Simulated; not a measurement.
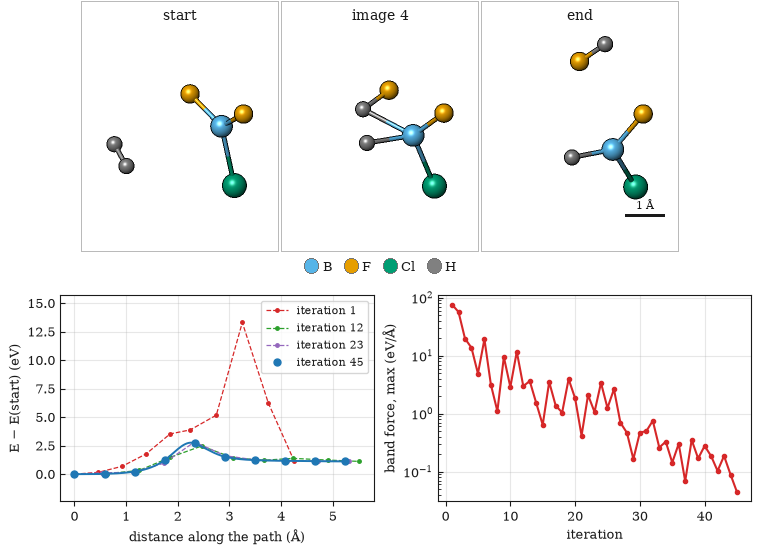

NEB run on BH2ClF2, made up at the start of BClF2 and H$_{2}$. Images are numbered from 0 (start) to 9 (end). The plot follows the band through its iterations. The picture is a ball-and-stick view, seen at a tilt.

These are results of RHF/def2-SVP, not measurements. Set-up: 8 movable images; no climbing image; force threshold 0.05 eV/Å; iteration limit 60; starting path through a guess of the saddle point.

### How did the profile develop, and is the result final?

The run is converged, with reservations. The band converged in 45 iterations. The largest component of the band force went from 76 to 0.044 eV/Å. No image climbed, so unless symmetry puts the highest image on the saddle point, the true maximum along this path can be higher. The first iteration put the highest image at 13.31 eV. Forward barrier 2.70 eV, backward barrier 1.58 eV, with image 4 at the top; the reaction energy is +1.12 eV.

Limits of the set-up: the start holds two separate molecules, 3.1 Å apart at their closest, whose relative position is a soft coordinate and is computed without a dispersion correction; Hartree-Fock leaves out electron correlation.

Cost: 3.8 min on 1 thread of Arm Neoverse V2, on a shared host, peak memory 0.12 GiB.
